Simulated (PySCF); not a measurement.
NMR shielding calculation, with input and output: CH11OPSi3

System: CH11OPSi3.
Method: GIAO PBE0/ANO-RCC-VDZP NMR shielding, non-relativistic, gas phase (PySCF 2.14.0).

The geometry comes from this level: GFN2-xTB. It belongs to a series of runs on one base structure; here: PBE0/ANO-RCC-VDZP; grid level 3. Figures and captions count atoms from 1; the log counts them from 0 in places.

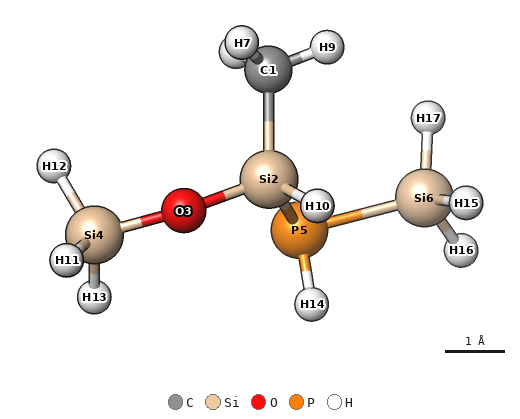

Figure 1. The structure as given in the input (ball-and-stick view, seen at a tilt; atoms are numbered from 1 in the order of the input). Bond lengths as drawn: C–H 1.09 Å, C–Si 1.90 Å, H–P 1.38 Å, H–Si 1.46 to 1.47 Å, O–Si 1.62 Å and P–Si 2.22 to 2.24 Å.

The input
```
{"job": {"kind": "nmr", "xc": "PBE0", "basis": "ANO-RCC-VDZP", "pop": false, "grid": 3}, "charge": 0, "multiplicity": 1}
C     -0.117476     1.737896    -0.918034
Si    -0.224751     0.419981     0.441981
O     -1.757985    -0.067925     0.636385
Si    -3.066867    -0.936887     0.223704
P      1.011252    -1.336256    -0.193523
Si     3.051225    -0.478680     0.031109
H     -0.864871     2.511323    -0.771815
H     -0.279115     1.298964    -1.899536
H      0.859626     2.211107    -0.923646
H      0.093053     0.959789     1.768283
H     -4.027984    -0.577788     1.262110
H     -3.486246    -0.509613    -1.110462
H     -2.710420    -2.353790     0.242511
H      0.983065    -1.957045     1.040492
H      3.213074     0.409839     1.186911
H      3.982403    -1.599382     0.160049
H      3.335021     0.280496    -1.186429
```

The first line tells a small driver script what to run in PySCF; the rest is the geometry in Å.

Run on 1 CPU thread, shared host.

Command:
```bash
OMP_NUM_THREADS=1 python <driver script> task.json out
```

Log
```
coarse grid: 15488 points
cycle   1  E = -1328.5993133867  dE =  3.261e-01  |g| = 7.869e-01  |ddm| = 5.094e+00
cycle   2  E = -1328.3558940547  dE =  2.434e-01  |g| = 1.354e+00  |ddm| = 1.668e+00
cycle   3  E = -1328.7200851106  dE = -3.642e-01  |g| = 1.208e-01  |ddm| = 1.236e+00
cycle   4  E = -1328.7232090285  dE = -3.124e-03  |g| = 4.714e-02  |ddm| = 1.747e-01
cycle   5  E = -1328.7237999945  dE = -5.910e-04  |g| = 6.262e-03  |ddm| = 5.402e-02
cycle   6  E = -1328.7238125957  dE = -1.260e-05  |g| = 1.337e-03  |ddm| = 1.034e-02
cycle   7  E = -1328.7238132166  dE = -6.210e-07  |g| = 4.095e-04  |ddm| = 2.637e-03
final grid: 212808 points
cycle   8  E = -1328.7300765675  dE = -1.191e-05  |g| = 6.920e-03  |ddm| = 2.786e-02
cycle   9  E = -1328.7300641580  dE =  1.241e-05  |g| = 1.045e-02  |ddm| = 1.413e-02
cycle  10  E = -1328.7300870987  dE = -2.294e-05  |g| = 1.033e-03  |ddm| = 8.506e-03
cycle  11  E = -1328.7300873468  dE = -2.481e-07  |g| = 9.006e-05  |ddm| = 1.034e-03
cycle  12  E = -1328.7300873491  dE = -2.290e-09  |g| = 3.486e-05  |ddm| = 1.647e-04
cycle  13  E = -1328.7300873495  dE = -3.997e-10  |g| = 9.756e-06  |ddm| = 5.877e-05
```

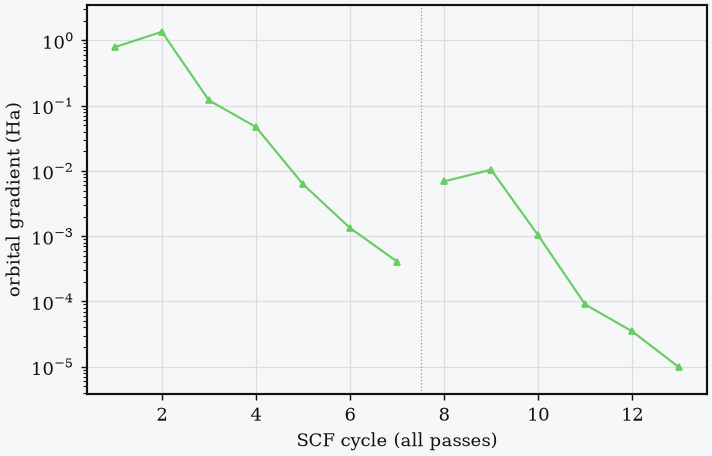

Figure 2. Convergence of the self-consistent field: orbital gradient against the SCF cycle. The dotted line marks the change from a coarse to the final integration grid. The first 7 cycles use a coarse grid, the final grid takes over at cycle 8, and the field converges after 13 cycles in all.

```
converged SCF energy = -1328.7300873495

GIAO shielding tensors (ppm)
atom      isotropic    diamagn.    paramagn.     s11        s22        s33       span
  0 C      187.237     241.640     -54.403    176.642    186.468    198.601     21.959
  1 Si     400.296     891.680    -491.384    351.658    408.542    440.690     89.032
  2 O      289.187     379.406     -90.219    235.345    306.895    325.320     89.975
  3 Si     455.249     889.703    -434.454    418.605    422.443    524.699    106.094
  4 P      676.746     981.352    -304.605    616.364    659.514    754.360    137.996
  5 Si     494.696     888.663    -393.967    472.127    484.113    527.848     55.721
  6 H       31.204      30.220       0.984     27.065     28.237     38.309     11.245
  7 H       31.318      31.795      -0.477     27.841     29.799     36.316      8.475
  8 H       31.773      31.440       0.333     27.052     30.491     37.776     10.724
  9 H       25.943      32.932      -6.989     22.476     25.055     30.299      7.823
 10 H       26.576      29.467      -2.891     22.961     24.811     31.957      8.996
 11 H       26.513      30.715      -4.203     22.934     25.190     31.415      8.481
 12 H       26.464      31.019      -4.555     22.594     25.830     30.969      8.376
 13 H       31.064      33.105      -2.041     25.126     28.282     39.784     14.658
 14 H       27.515      30.615      -3.100     23.771     25.778     32.996      9.225
 15 H       27.546      28.405      -0.859     23.967     25.058     33.613      9.647
 16 H       27.896      30.669      -2.773     24.553     26.035     33.100      8.547
```

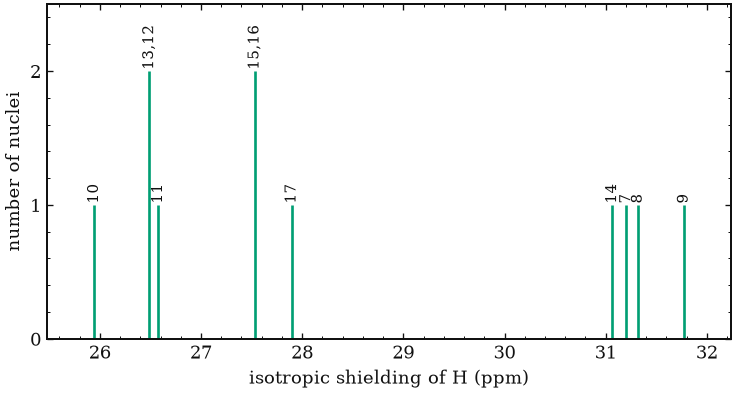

Figure 3. Isotropic shieldings of the hydrogen nuclei in this fixed geometry, labelled by atom number; shielding grows to the right, so chemical shift grows to the left. The least shielded is H10 (25.9 ppm), the most shielded H9 (31.8 ppm).

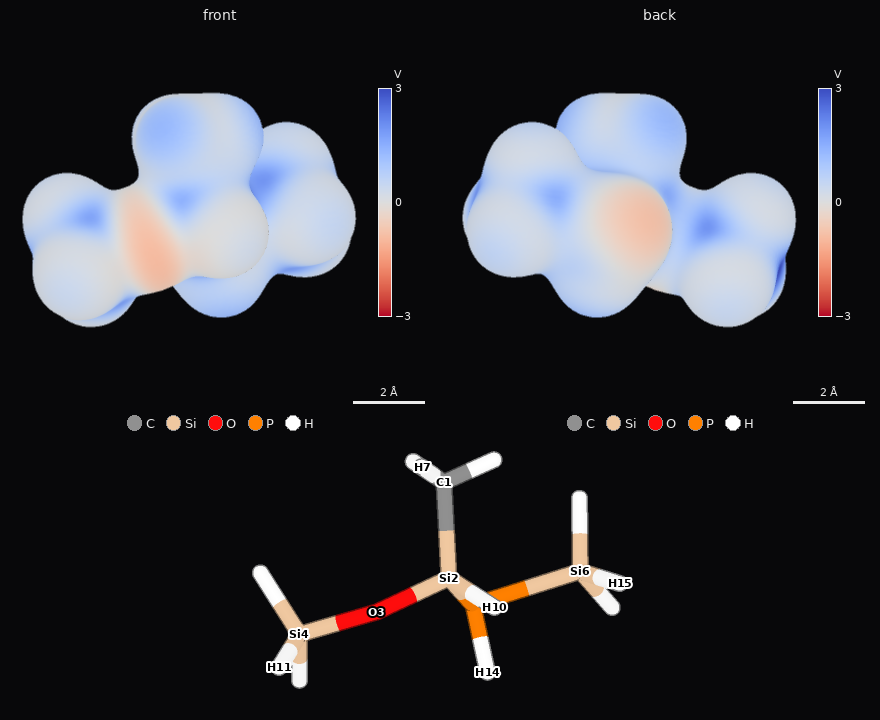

Figure 4. The molecular electrostatic potential painted on the density surface at 0.004 e/bohr³, seen at a tilt and from behind; red is negative and blue positive. The bare structure is drawn below in the same view.

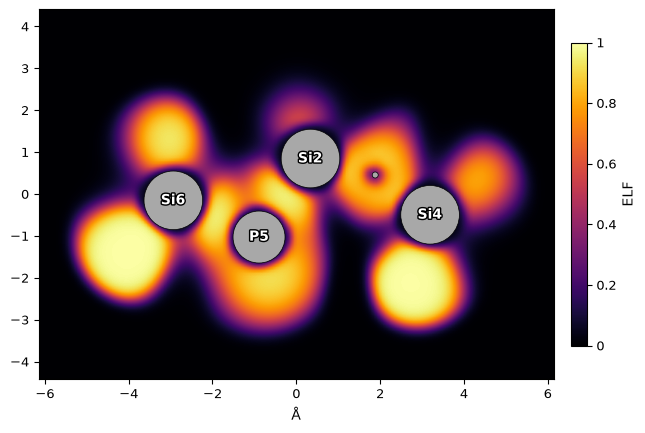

Figure 5. Electron localisation function on the plane of atoms Si2, P5 and Si6. Grey discs, where drawn, cover atomic cores.

Summary

- outcome: converged
- total energy: −1328.730087 hartree
- HOMO: −7.25 eV
- LUMO: −0.14 eV
- dipole moment: 0.52 D
- isotropic shielding, C: 187.2 ppm
- isotropic shielding, Si: 400.3 to 494.7 ppm
- isotropic shielding, O: 289.2 ppm
- isotropic shielding, P: 676.7 ppm
- isotropic shielding, H: 25.9 to 31.8 ppm
- wall time: 50 s
- peak memory: 0.78 GiB

Settings chosen away from the usual ones: PBE0/ANO-RCC-VDZP; grid level 3.

Hardware: one thread of Arm Neoverse V2. The machine was shared with other jobs.
